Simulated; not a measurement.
# Relaxation around C on the Si site in Si

C on the Si site in Si, a crystal with space group Fd3̄m: neutral, in a supercell of 216 atoms whose total spin moment was set to 2 μB. The atoms were relaxed with LDA.

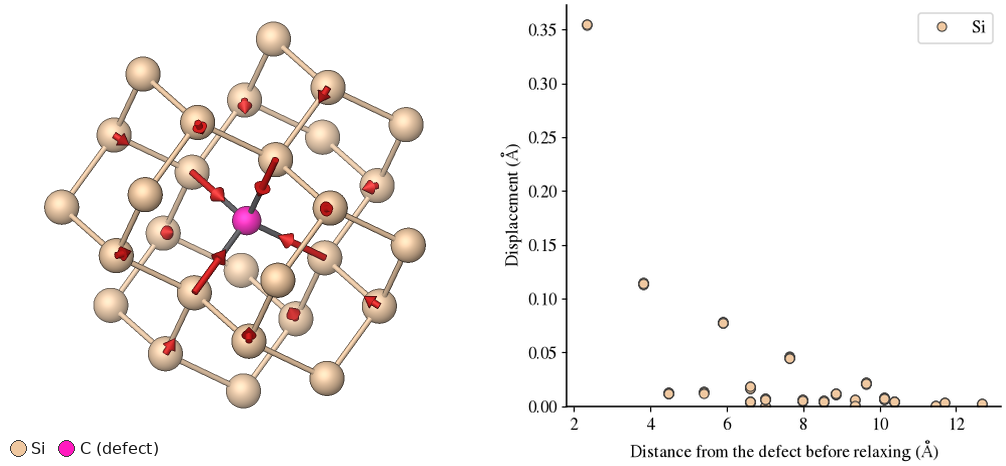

Left: the surroundings of the defect before relaxing, with arrows 4 times as long as the displacements. Right: how far each other atom moves.

The nearest neighbours of the C atom are four Si. Their distance from it shrinks from 2.34 to 1.98 Å on average. The largest displacement of another atom is 0.36 Å; beyond 8.1 Å, half the shortest distance between a defect and its periodic image, no atom moves by more than 0.03 Å.

The run (relaxation of atoms, LDA, spin-polarised, Si215C, 216 atoms, k-mesh 1×1×1, cutoff 420 eV) took 21 min on 4 threads of Arm Neoverse V2, shared host.
